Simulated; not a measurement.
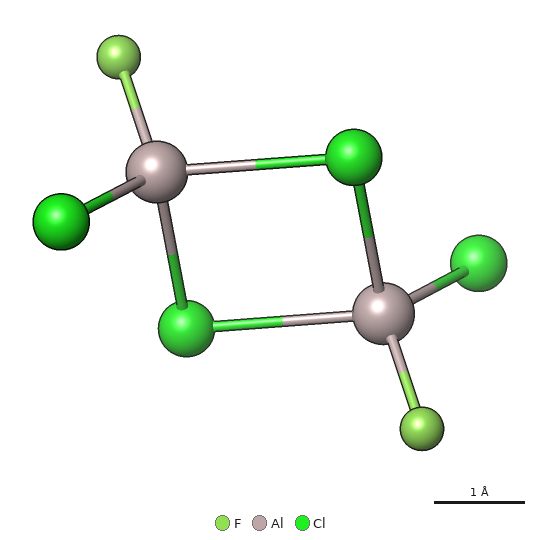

Starting geometry of the run.

Input:

```yaml
crystal:
  periodic: [false, false, false]
  atoms:
    - {symbol: F, position_ang: [2.432495, -0.835637, 0.893944]}
    - {symbol: Al, position_ang: [0.876237, -1.186274, 0.534448]}
    - {symbol: Cl, position_ang: [0.098395, -3.089937, 0.771620]}
    - {symbol: Cl, position_ang: [0.430815, -0.368241, -1.523099]}
    - {symbol: Al, position_ang: [-0.876481, 1.186180, -0.535184]}
    - {symbol: F, position_ang: [-2.434251, 0.841559, -0.893920]}
    - {symbol: Cl, position_ang: [-0.092032, 3.087444, -0.769813]}
    - {symbol: Cl, position_ang: [-0.435178, 0.364897, 1.522003]}
basis:
  gaussian: {orbitals: "6-31G*"}
hamiltonian: {xc: {name: BLYP}}
md: {timestep: 1 fs, n_steps: 50, ensemble: nvt_langevin, temperature: 500, initial_velocities: maxwell_boltzmann, friction: 0.01, seed: 535}
```

It was started with:

```sh
dft run in.yaml --threads 4 --pin off --events-out ev --progress --plain --max-ram 11315MiB
```

Output (its end):

```
mean field -68726.57721054 eV, -2525.6551279403 hartree, gradient 9.9e-6 eV, S^2 0.000000; 1 other end points of the search recorded, 0 dependent functions left out
the calculation of the forces begins
reference -68726.57766034 eV, -2525.6551444700 hartree; 56, 56 occupied and 88, 88 virtual orbitals, 1564 factors
md step    50: t =    50.00 fs  T =   444.9 K  F+E_penalty+E_count = -68726.57721054 eV  E_kin = 0.460089 eV  (29 SCF iters)
Total energy: -68726.57766034 eV, -2525.6551444700 hartree
Atom 0 at     2.628960    -0.941880     1.053438 Å, force    -0.290680     0.001801    -0.636678 eV/Å
Atom 1 at     1.116103    -1.247562     0.391267 Å, force     0.573733     1.404573     0.770370 eV/Å
Atom 2 at     0.178468    -2.973857     0.901257 Å, force    -0.535971    -1.625392    -0.022004 eV/Å
Atom 3 at     0.607412    -0.379516    -1.671081 Å, force    -0.389281     0.067829     0.168252 eV/Å
Atom 4 at    -1.038655     1.033505    -0.611941 Å, force    -0.612243     0.655315     0.695375 eV/Å
Atom 5 at    -2.735293     0.987862    -0.785142 Å, force     1.256651    -0.599750    -0.126842 eV/Å
Atom 6 at    -0.318931     3.026062    -0.731008 Å, force     0.121112    -0.125087    -0.203658 eV/Å
Atom 7 at    -0.354418     0.241396     1.481904 Å, force    -0.123321     0.220712    -0.644817 eV/Å
Dipole moment:     0.099209    -0.260633    -0.335134 e Å
```

The run converged.

The run behind this (8 atoms in its input) took 1.9 min of wall time on 4 threads of Arm Neoverse V1. The host was shared, so the time is rough. The program was a development build.
